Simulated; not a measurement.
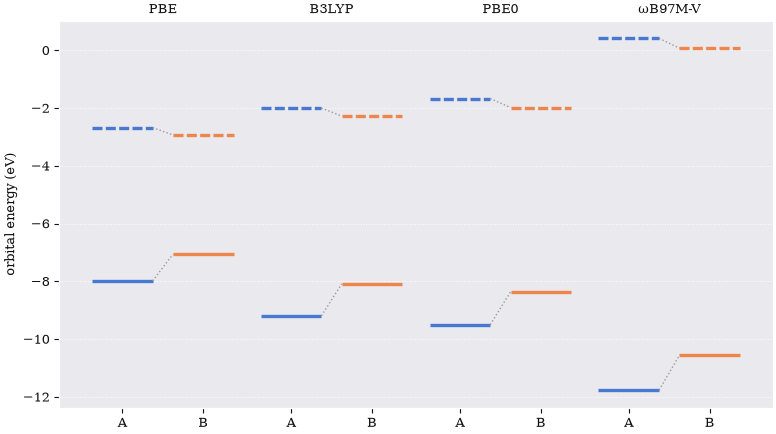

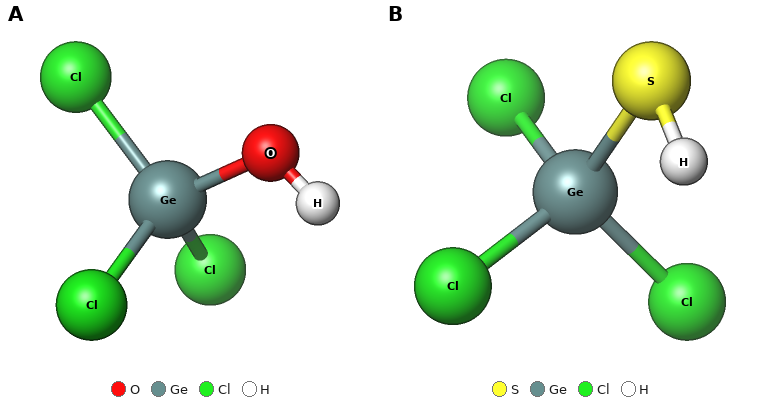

One change: A, GeHOCl₃ (SMILES [OH][Ge]([Cl])([Cl])[Cl]), becomes B, GeHSCl₃ (SMILES [SH][Ge]([Cl])([Cl])[Cl]). OH on Ge is replaced by SH. HOMO (solid) and LUMO (dashed) computed in def2-TZVPP at PBE0-D4/def2-TZVP geometries, both minima by their frequencies, gas phase. Empty levels above zero depend strongly on the basis.

**What does the change do to HOMO and LUMO?**

PBE: the HOMO rises by 0.92 eV, the LUMO falls by 0.26 eV, and the separation goes from 5.31 to 4.13 eV. B3LYP: the HOMO rises by 1.11 eV, the LUMO falls by 0.28 eV, and the separation goes from 7.19 to 5.81 eV. PBE0: the HOMO rises by 1.14 eV, the LUMO falls by 0.31 eV, and the separation goes from 7.83 to 6.38 eV. ωB97M-V: the HOMO rises by 1.20 eV, the LUMO falls by 0.34 eV, and the separation goes from 12.18 to 10.64 eV.

**Do the functionals agree on the effect?**

They agree on the direction for both levels; the HOMO shift lies between 0.92 and 1.20 eV and the LUMO shift between −0.34 and −0.26 eV, while the separations themselves differ by up to 6.9 eV between functionals.
